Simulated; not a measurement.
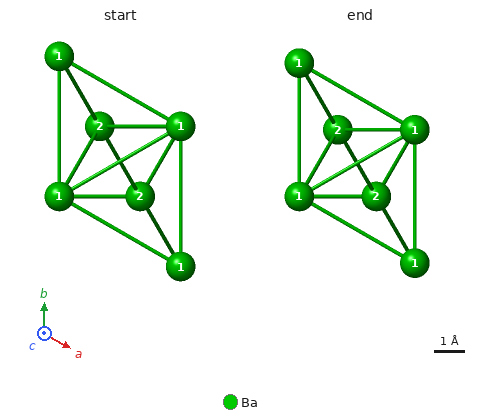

The structure of a crystal of Ba (built on the samarium (9R)_166 type) before (left) and after (right) a relaxation, at one scale.

The picture is a ball-and-stick view of the conventional cell (3 times the calculation's cell), seen along the c axis. Lengths and directions refer to the drawn axes.

Case: samarium (9R) type (R-3m, No. 166).

All numbers below come from DFT r2SCAN, scalar-relativistic, plane waves, PAW.

Input
```yaml
crystal:
  lattice:
    - [2.3830393463, 1.375848408, 11.5170796307]
    - [-2.3830393463, 1.375848408, 11.5170796307]
    - [0.0, -2.7516968162, 11.5170796307]
  atoms:
    - { symbol: Ba, position: [0.0, 0.0, 0.0] }
    - { symbol: Ba, position: [0.22222, 0.22222, 0.22222] }
    - { symbol: Ba, position: [0.77778, 0.77778, 0.77778] }
basis:
  ecutwfc: 500
kpoints:
  mp_grid: { grid: [12, 12, 12] }
hamiltonian:
  xc: r2scan
scf:
  occupations: { method: gaussian, width: 0.1 }
output:
  forces: true
  stress: true
  eigenvalues: true
relax:
  adjacent_minimum: "off"
  f_tol: 0.01
  max_steps: 80
  cell: { stress_tol: 0.05 }
```

Question: Summarise the run.

Answer: The atoms keep their places relative to the cell (all moves are under 0.005 Å). Cell: a = b 4.766 → 4.537 Å (−4.8 %), c 34.551 → 33.680 Å (−2.5 %). Volume −11.7 %. Some distances before and after: Ba1–Ba1 4.766 → 4.537 Å, Ba2–Ba3 4.723 → 4.562 Å, Ba1–Ba2 4.723 → 4.571 Å. The space group stays R-3m (No. 166). Over 4 accepted moves (5 points after the start) the energy falls by 75.2 meV per cell of the calculation. Largest force component: 0.0039 eV/Å at the start, 0.00059 eV/Å at the end. The pressure goes from −0.80 to 0.00 GPa. At 1 point the geometry stayed and the basis and grid were re-selected for the new cell (energy shift of 0.2 meV per cell of the calculation at most each time).

The r2SCAN cell relaxation behind this (3 atoms in its input) took 2.6 min of wall time on 4 threads (processor not recorded). The program was a development build.
